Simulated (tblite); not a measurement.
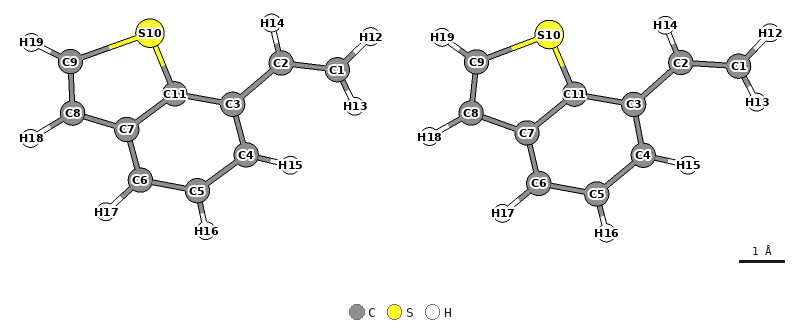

Two geometries of C10H8S, drawn at one scale. One is the start of a relaxation, the other its converged end. Style: ball-and-stick. Shown at a tilt.

Level of theory: GFN2-xTB geometry optimisation, gas phase in tblite. 

Which of the two is the end point?

The right one is the relaxed one. The largest move after the best rigid fit is that of H19, 0.26 Å. By element the largest moves are H 0.26 Å, C 0.14 Å, S 0.04 Å. Near-neighbour distances that change, for instance: C9–S10 1.881 → 1.731 Å, C7–C8 1.353 → 1.428 Å, C7–C11 1.365 → 1.407 Å, C3–C11 1.372 → 1.400 Å. Among the angles between lasting bonds that change: S10–C9–H19 128.1° → 118.3°, C8–C9–S10 105.1° → 113.5°, C3–C4–C5 114.0° → 121.8°. The energy falls by 73.1 kJ/mol in 35 geometry steps.

Timing: the GFN2-xTB geometry optimisation behind this (19 atoms in its input) took 0.51 s of wall time on one thread of Arm Neoverse N1, with a peak memory of 0.18 GiB. The host was shared with other jobs.
